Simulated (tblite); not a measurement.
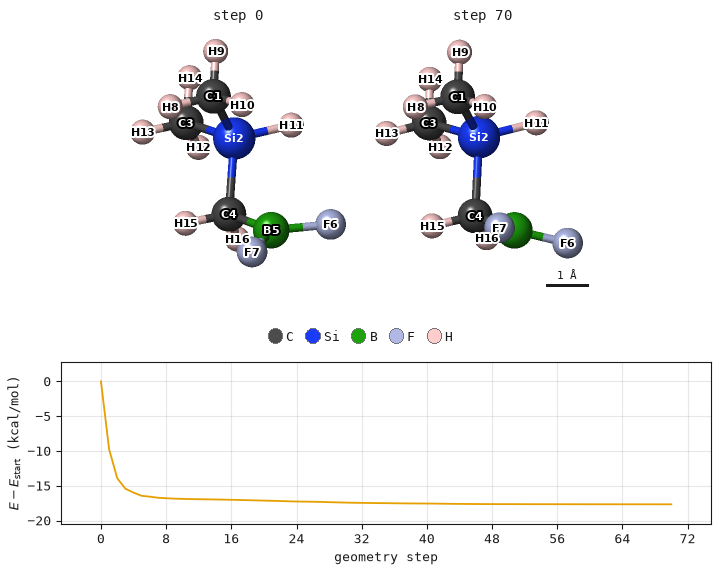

First and last geometry of a relaxation of C3H9BF2Si, with the history of the run. Style: ball-and-stick. Shown from a free direction.

Method: tblite 0.8.0, GFN2-xTB geometry optimisation, gas phase. 

> What do the curves and the structures tell?

It converged. The energy falls by 17.7 kcal/mol in 70 geometry steps. The largest move after the best rigid fit is that of F7, 0.59 Å. Largest moves by element: F 0.59 Å, H 0.18 Å, C 0.08 Å, Si 0.04 Å, B 0.02 Å. Near-neighbour distances that change, for instance: B5–F6 1.455 → 1.325 Å, B5–F7 1.441 → 1.325 Å, Si2–C4 1.873 → 1.931 Å, C1–Si2 1.868 → 1.900 Å. Among the angles between lasting bonds that change: F6–B5–F7 119.5° → 113.0°, C4–B5–F6 119.5° → 123.4°, Si2–C1–H9 108.9° → 111.6°. Among other motions, groups turn about C4–B5 by about 30°. The run took 0.68 s on 1 thread of Arm Neoverse N1, with other jobs on the host.
